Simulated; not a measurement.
CH5BFGe (SMILES FB[CH2][GeH2]) (doublet)

Input

```
crystal:
  periodic: [false, false, false]
  atoms:
    - {symbol: C, position_ang: [0.231676, 0.980221, -2.070838]}
    - {symbol: B, position_ang: [-0.261805, 0.156646, -0.851491]}
    - {symbol: F, position_ang: [-1.534165, -0.248569, -0.791550]}
    - {symbol: Ge, position_ang: [-0.042482, 2.892014, -1.530640]}
    - {symbol: H, position_ang: [0.434883, -0.115289, 0.084988]}
    - {symbol: H, position_ang: [-0.350224, 0.824285, -2.984006]}
    - {symbol: H, position_ang: [1.301211, 0.875951, -2.271272]}
    - {symbol: H, position_ang: [0.831396, 3.257668, -0.293450]}
    - {symbol: H, position_ang: [-1.537210, 3.169427, -1.190965]}
basis:
  gaussian: {orbitals: def2-TZVPD}
magnetization: {spin_polarized: true, initial_magnetization: 1}
hamiltonian: {xc: pbe0}
output: {forces: true, orbitals: {seedname: orbitals}}
```

Command:

```sh
dft run input.yaml --threads 2 --pin off --max-ram 4350MiB --events-out events.jsonl --progress --plain --runs-dir runs
```

Geometry: B3LYP/6-31G*.

Computed with isolated molecule in a Gaussian basis; Kohn-Sham density functional theory, functional PBE0.

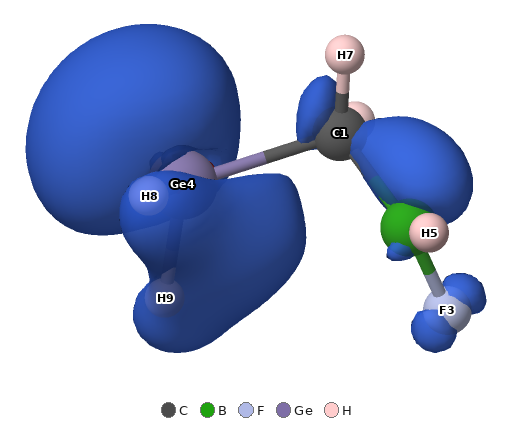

Figure 1. Isosurfaces of the spin density (α minus β) at +0.015 (blue) and −0.015 e/Å³ (red), seen at a tilt.

### Describe the spin distribution.

The unpaired spin (1 electron) lies mostly on Ge4 (about 0.8), in electrons by Hirshfeld's partition.

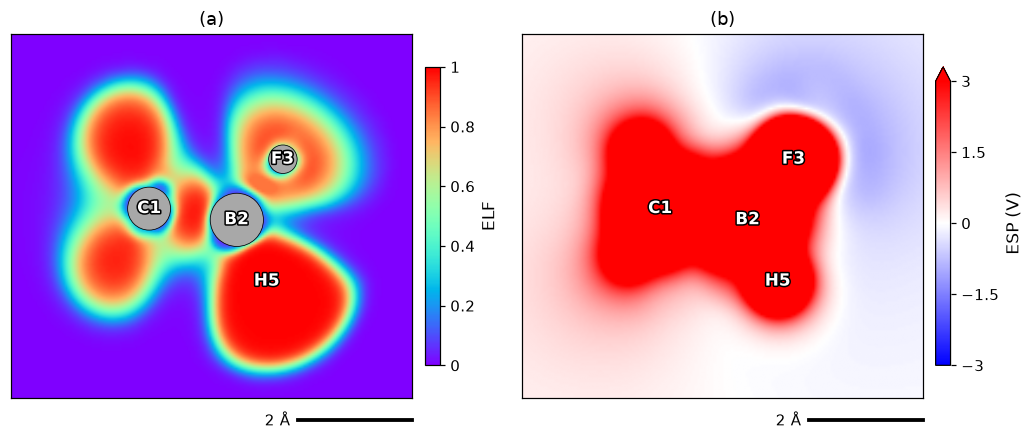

Figure 2. (a) ELF; (b) electrostatic potential on the plane of atoms C1, B2 and H5. Grey discs cover the atomic cores in the ELF map.

### What does the map show?

The plane passes through C, B, F and H nuclei. B–F (1.34 Å): the ELF peaks at about 0.85 between the atoms (a polar covalent bond). C–B (1.55 Å): the ELF peaks at about 0.95 between the atoms: a covalent bond. B–H (1.20 Å): the ELF climbs to about 1 towards the hydrogen, as it does in any bond to H; an ordinary covalent bond to hydrogen. The ELF also peaks beside F3, away from the bonds: non-bonding electrons, paired or unpaired. In this plane, outside the dense part of the molecule, the potential is most negative (−1.0 V) near F3.

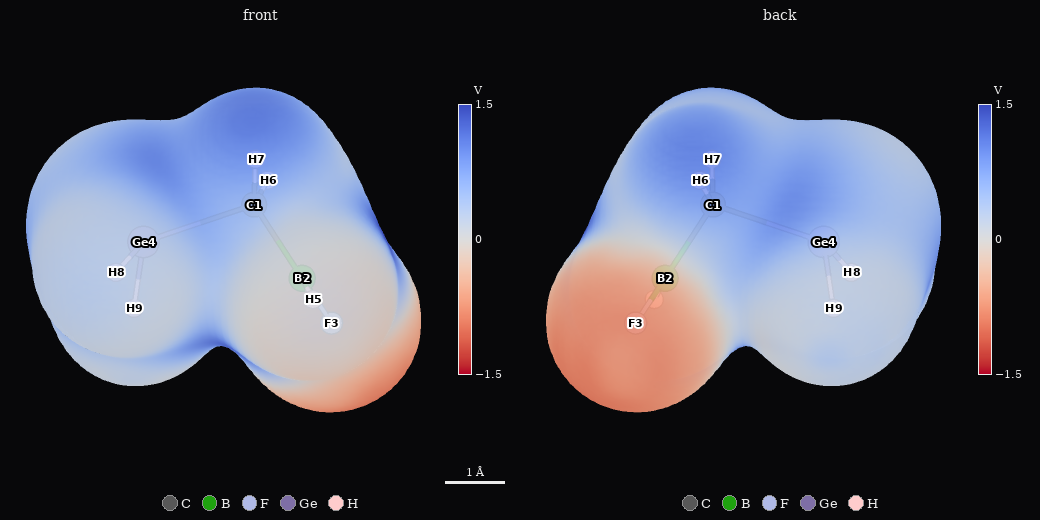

Figure 3. The electrostatic potential painted on the density surface at 0.002 e/bohr³, seen from the front and from behind; the colour scale runs from red (negative) to blue (positive).

### Which sites attract a positive test charge, and which a negative one?

A positive charge is drawn to the negative regions and a negative charge to the positive ones. The most negative region (about −0.9 V) lies over F3, the most positive (about +1.3 V) over B2.

### What dipole moment does the calculation give?

Its dipole moment is 1.65 D.

The run behind this (9 atoms in its input) took 6 s (wall time) on 2 threads of Intel Xeon 6975P-C (Granite Rapids). The host was shared with other jobs. The program was a development build.
